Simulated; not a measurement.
## Single-point calculation of Cu

- system: Cu (slab, 5 atoms in the cell)
- method: DFT, PBE, norm-conserving pseudopotentials, the program's default files, scalar-relativistic, no spin polarisation

It belongs to a series of runs on one base structure; here: norm-conserving files.

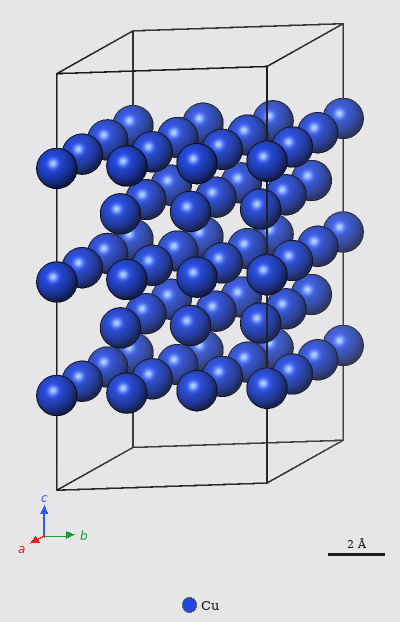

The input geometry (spheres-only view of the 3 × 3 repeat of the cell, with the vacuum cut short, seen slightly off an axis). An atom can appear more than once, as a periodic image.

Input
```yaml
crystal:
  lattice:
    - [2.5589948731, 0.0, 0.0]
    - [-1.2794974366, 2.2161545683, 0.0]
    - [0.0, 0.0, 24.4423]
  atoms:
    - { symbol: Cu, position: [0.0, 0.0, 0.3284312764] }
    - { symbol: Cu, position: [0.3333333333, 0.6666666667, 0.4138366519] }
    - { symbol: Cu, position: [0.0, 0.0, 0.4999999951] }
    - { symbol: Cu, position: [0.3333333333, 0.6666666667, 0.5861633472] }
    - { symbol: Cu, position: [0.0, 0.0, 0.6715687292] }
kpoints:
  mp_grid: { grid: [15, 15, 1] }
scf:
  occupations: { method: fermi_dirac, width: 0.08 }
hamiltonian:
  xc: pbe
  pseudopotentials: { kind: nc }
output:
  forces: true
  stress: true
  eigenvalues: true
efield:
  axis: 3
  amplitude: 0
  dipole_correction: true
```

Hardware: 2 threads of AMD EPYC (Zen 5), 32 GiB of memory available, shared host.

Launch command:
```bash
dft run input.yaml --threads 2 --pin off --max-ram 4096MiB --backend cpu --events-out ev --progress --plain --runs-dir out
```

What the program printed
```
Engine: dft, x86_64-unknown-linux-gnu
Pseudopotentials: kind: nc
Pseudopotential: Cu, nc, valence charge 19, recommended cutoff 1251.723767 eV (normal), Cu.nc.paw
Functional definition: PBE
  parameter kappa = 0.804
  parameter beta = 0.06672455060314922
  exchange = pbe_x(kappa = kappa, mu = beta*pi^2/3)
  correlation = pbe_c(beta = beta)
Crystal: 5 atoms, lattice volume = 138.615 Å³
Basis set: ecut = 1251.723767 eV, 14067 PW (Γ), exchange–correlation on 60×60×576 points (8 copies of the dense FFT grid, shifted against one another)
Bands: 57, of which v1, the nominal top of the filled ones, is band 48 counted from 1 (47 counted from 0)
Symmetry: 6 space group operations
k-points: 27 of 225 (time reversal used)
Non-local potential: Cu, projectors of the file, l = 0: 2, l = 1: 2, l = 2: 2, l = 3: 1
Initial density: superposition of atomic densities (neutral atoms: chi_scale 0, normalization atom)
Initial wavefunctions: pseudopotential atomic-orbital guess
Functional: x = pbe(κ = 0.804, μ = 0.2195149727645171), c = pbe(β = 0.06672455060314922)
SCF iter   1: F=—  HF=-25820.946487 eV  |F-HF|=—  |Δ(HF+E_count)|=         —  Δρ=1.30e-1  dr2=1.63e1  ethr=3.10e-3  p=0.000 e·Å  D=3.92e-13 V/Å  ΔV_dip=-0.00 eV  dr2_dipole=1.41e-6  V_vac-E_F(+/−)=4.45/4.45 eV  ⟨swp⟩=8.7  Hψ=6708  notcnv=0  defer=18
efield: sawtooth ramp at fractional position 0.9500 (placed from the atoms, in the widest stretch of the axis that holds none; the zero of the levels goes with the place), width 0.1000; the density the first Hamiltonian is built on has a dipole p = 0.000 e·Å; the dipole correction subtracts the counter field D = 3.92e-13 V/Å, which shifts the + side's vacuum level by -0.00 eV against the − side's; the planar-averaged density in the ramp window peaks in size at 5.5e-8 e/Å³
preconditioner: auto → LDOS  [metal: Δε(μ)=0.031 eV  Ē_g=7.741 eV  σ=0.080 eV  W_gap=0.10  n_scr=18 (ndim 8)  ℏωp=23.4 eV  f_vac=0.537  D(μ)=2.43/eV (n_scr^D=12)  β→1.0]
SCF iter   2: F=—  HF=-25817.834866 eV  |F-HF|=—  |Δ(HF+E_count)|=    3.11e0  Δρ=5.34e-2  dr2=2.26e0  ethr=3.10e-3  p=0.000 e·Å  D=1.08e-4 V/Å  ΔV_dip=-0.00 eV  dr2_dipole=3.30e-8  V_vac-E_F(+/−)=4.87/4.87 eV  ⟨swp⟩=3.0  Hψ=3894  notcnv=0  defer=54
SCF iter   3: F=—  HF=-25817.306585 eV  |F-HF|=—  |Δ(HF+E_count)|=   5.28e-1  Δρ=9.69e-3  dr2=8.64e-2  ethr=2.37e-3  p=0.000 e·Å  D=1.60e-5 V/Å  ΔV_dip=-0.00 eV  dr2_dipole=2.57e-10  V_vac-E_F(+/−)=5.00/5.00 eV  ⟨swp⟩=2.6  Hψ=2681  notcnv=0  defer=62
SCF iter   4: F=—  HF=-25817.290096 eV  |F-HF|=—  |Δ(HF+E_count)|=   1.65e-2  Δρ=2.93e-3  dr2=1.08e-2  ethr=9.09e-5  p=0.000 e·Å  D=8.56e-6 V/Å  ΔV_dip=-0.00 eV  dr2_dipole=3.57e-9  V_vac-E_F(+/−)=4.90/4.90 eV  ⟨swp⟩=3.1  Hψ=3012  notcnv=0  defer=62
SCF iter   5: F=—  HF=-25817.289400 eV  |F-HF|=—  |Δ(HF+E_count)|=   6.96e-4  Δρ=7.45e-4  dr2=5.32e-4  ethr=1.13e-5  p=0.000 e·Å  D=4.22e-6 V/Å  ΔV_dip=-0.00 eV  dr2_dipole=3.44e-12  V_vac-E_F(+/−)=4.86/4.86 eV  ⟨swp⟩=1.9  Hψ=1797  notcnv=0  defer=62
SCF iter   6: F=—  HF=-25817.289444 eV  |F-HF|=—  |Δ(HF+E_count)|=   4.43e-5  Δρ=2.26e-4  dr2=4.15e-5  ethr=5.61e-7  p=0.000 e·Å  D=2.81e-6 V/Å  ΔV_dip=-0.00 eV  dr2_dipole=3.79e-11  V_vac-E_F(+/−)=4.83/4.83 eV  ⟨swp⟩=2.8  Hψ=3056  notcnv=0  defer=62
SCF iter   7: F=—  HF=-25817.290831 eV  |F-HF|=—  |Δ(HF+E_count)|=   1.39e-3  Δρ=7.58e-5  dr2=5.13e-6  ethr=4.36e-8  p=0.000 e·Å  D=8.09e-7 V/Å  ΔV_dip=-0.00 eV  dr2_dipole=2.68e-11  V_vac-E_F(+/−)=4.82/4.82 eV  ⟨swp⟩=2.3  Hψ=2301  notcnv=0  defer=62
SCF iter   8: F=—  HF=-25817.290830 eV  |F-HF|=—  |Δ(HF+E_count)|=   3.91e-7  Δρ=2.45e-5  dr2=5.30e-7  ethr=5.40e-9  p=0.000 e·Å  D=4.18e-7 V/Å  ΔV_dip=-0.00 eV  dr2_dipole=1.94e-11  V_vac-E_F(+/−)=4.82/4.82 eV  ⟨swp⟩=2.2  Hψ=2610  notcnv=0  defer=62
SCF iter   9: F=-25817.290831 eV  HF=-25817.290831 eV  |F-HF|=3.38e-9  |Δ(HF+E_count)|=   3.91e-8  Δρ=5.29e-6  dr2=2.60e-8  ethr=1.05e-10  p=0.000 e·Å  D=1.49e-7 V/Å  ΔV_dip=-0.00 eV  dr2_dipole=7.96e-12  V_vac-E_F(+/−)=4.82/4.82 eV  ⟨swp⟩=14.9  Hψ=7877  notcnv=0
SCF 1 converged in 9 iterations: F = -25817.290831 eV  dr2 = 2.60e-8
SCF converged after 9 iterations
Free energy (F): -25817.290831 eV
Harris-Foulkes:  -25817.290831 eV  (|F-HF|=3.38e-9)
Internal energy: -25817.265828 eV  (E = F + TS)
E sigma→0 (E₀):  -25817.278329 eV
Entropy (-TS):   -0.025003 eV (-5.001 meV/atom)
Fermi energy:    4.676911 eV
Dipole field:    D = 0.000005 V/Å  (p = 0.000004 e·Å, saw-weighted, corrected)
Work function:   Φ+ = 4.8207 eV   Φ− = 4.8208 eV
Levels:          The Fermi level and band energies are counted from a zero that moves with the ramp; work functions are not
--- Per-component energies (eV) ---
  E_band       = -2932.501106
  E_kinetic    = 11863.125948
  E_local      = -216857.715392  (includes V_loc(G=0)·N_el)
  E_nonlocal   = -4576.450505
  E_hartree    = 104960.431453
  E_xc         = -3174.526000
  E_vxc        = -3282.276301  (∫ρ·V_xc dr)
  E_efield     = 0.000000  (sawtooth field / dipole correction)
  E_vefield    = 0.000000  (∫n·V_field dr)
  E_ewald      = 81967.868668
  E_smearing   = -0.025003  (= −TS)
  E_closure    = 0.000000  (closes the sum)
  Σ components = -25817.290831   (vs F -25817.290831, Δ=0.00e0)
--- Forces (eV/Å), atoms counted from 1 ---
  atom   1  Cu    -0.00000000     0.00000000    -0.00126252
  atom   2  Cu     0.00000000     0.00000000     0.00223888
  atom   3  Cu    -0.00000000     0.00000000     0.00000135
  atom   4  Cu    -0.00000000     0.00000000    -0.00223858
  atom   5  Cu    -0.00000000     0.00000000     0.00126085
  max |Σ_I F_I| component: 3.12e-8 eV/Å
--- Stress (GPa, compression-positive) ---
       -1.198396      -0.000000      -0.000000
       -0.000000      -1.198396       0.000000
       -0.000000       0.000000       0.000754
  P = ⅓ Tr σ = -0.7987 GPa (-7.987 kbar)
--- Band table (eV; the first three rows and the last of 27) ---
  k-point 0: bands = ["-107.9366", "-107.8782", "-107.8779", "-107.6031", "-107.6031", "-65.3167", "-65.2763", "-65.2763", "-65.2572", "-65.2362", "-65.2106", "-65.2106", "-65.2102", "-65.2102", "-64.9626", "-64.9626", "-64.9626", "-64.9626", "-64.9213", "-64.9212", "-4.4033", "-3.5193", "-2.2262", "-0.9338", "-0.4439", "1.5269", "1.6012", "1.6813", "1.6813", "1.7380", "1.7380", "1.7848", "1.8415", "1.8415", "2.0313", "2.0313", "2.0593", "2.0593", "2.1250", "2.3942", "2.3942", "2.6543", "2.6543", "2.8588", "2.8588", "3.0661", "3.0661", "3.0711", "3.0711", "3.6874", "4.3531", "8.8338", "9.2692", "9.7659", "10.9663", "11.2874", "13.4142"]
  k-point 1: bands = ["-107.9362", "-107.8778", "-107.8775", "-107.6027", "-107.6027", "-65.3158", "-65.2804", "-65.2772", "-65.2561", "-65.2366", "-65.2138", "-65.2137", "-65.2115", "-65.2110", "-64.9661", "-64.9661", "-64.9635", "-64.9635", "-64.9209", "-64.9209", "-4.2608", "-3.3809", "-2.0950", "-0.8149", "-0.3479", "1.4979", "1.5550", "1.6045", "1.6987", "1.7285", "1.7821", "1.8123", "1.8252", "1.8884", "1.9153", "2.0352", "2.0684", "2.1043", "2.1089", "2.3729", "2.3799", "2.6427", "2.6496", "2.8560", "2.8770", "2.8886", "3.0090", "3.0660", "3.0752", "4.0005", "4.7347", "8.9425", "9.4028", "9.8834", "11.0935", "11.4136", "13.5481"]
  k-point 2: bands = ["-107.9351", "-107.8767", "-107.8764", "-107.6016", "-107.6016", "-65.3132", "-65.2913", "-65.2797", "-65.2538", "-65.2380", "-65.2237", "-65.2224", "-65.2140", "-65.2135", "-64.9759", "-64.9758", "-64.9660", "-64.9660", "-64.9199", "-64.9199", "-3.8400", "-2.9746", "-1.7158", "-0.4799", "-0.0841", "1.3719", "1.4012", "1.4739", "1.6267", "1.7361", "1.7449", "1.8399", "1.8598", "1.9011", "2.0030", "2.0229", "2.0295", "2.1441", "2.2289", "2.3033", "2.3809", "2.5119", "2.6210", "2.6595", "2.8415", "2.8466", "3.0642", "3.0861", "3.3216", "4.5830", "5.5579", "9.2661", "9.8038", "10.2441", "11.4795", "11.7928", "13.9487"]
  k-point 26: bands = ["-107.9260", "-107.8679", "-107.8679", "-107.5928", "-107.5928", "-65.3369", "-65.3340", "-65.2979", "-65.2681", "-65.2674", "-65.2659", "-65.2550", "-65.2452", "-65.2409", "-65.0192", "-65.0192", "-65.0185", "-65.0185", "-64.9120", "-64.9120", "0.6469", "0.7244", "0.7302", "0.8155", "0.8514", "0.9465", "0.9857", "1.0910", "1.1087", "1.4958", "1.5389", "1.5993", "1.9372", "1.9519", "2.0117", "2.0145", "2.1581", "2.2963", "2.6341", "2.8788", "2.8891", "2.9643", "2.9914", "3.0188", "3.0304", "7.9973", "8.1670", "8.2006", "8.4921", "8.9150", "9.0321", "9.2361", "10.2141", "11.4701", "11.8280", "12.1279", "12.5172"]
```

Summary

| quantity | value |
| --- | --- |
| outcome | converged |
| electrons treated | 95 |
| free energy | −25817.2908 eV |
| Fermi energy | 4.677 eV |
| largest force (length of the vector) | 0.002 eV/Å |
| wall time | 13 s (CPU time 25 s) |
| peak memory | 1.1 GiB |
